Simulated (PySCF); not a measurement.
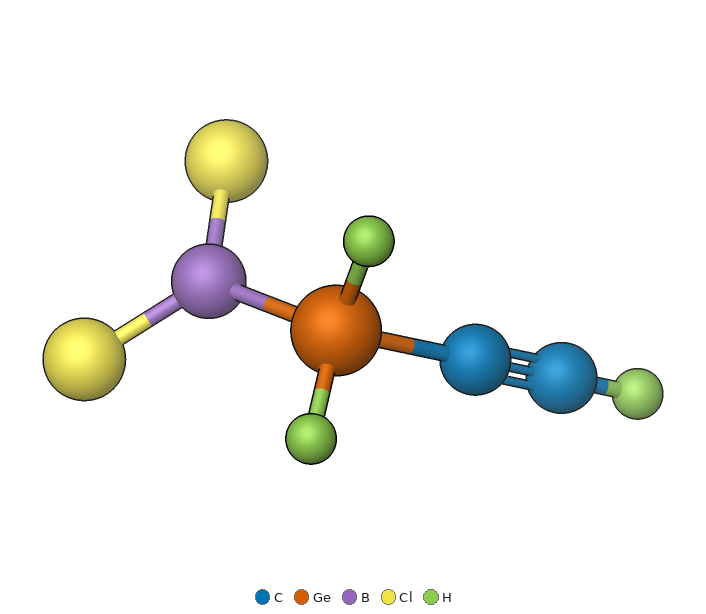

The computed structure is the end point of a GFN2-xTB optimisation. No frequency run is at hand to confirm it as a minimum. Properties computed with CAM-B3LYP/def2-SVPD, gas phase (PySCF 2.14.0). Excitations: vertical, linear response.

What is the HOMO–LUMO gap?

8.17 eV.

What is the dipole moment?

0.17 D.

Estimate the brightest of the 8 lowest singlets.

6.85 eV.

Estimate the lowest vertical singlet excitation.

4.75 eV.

The geometry is semi-empirical. Around B, Ge such bond lengths and angles can be off by a tenth of an ångström or more and by several degrees, and values that hang on the shape move with them.

The TDDFT CAM-B3LYP/def2-SVPD run behind this (9 atoms in its input) took 54 s of wall time on one thread of Arm Neoverse V1, with a peak memory of 0.76 GiB. The host was shared with other jobs.
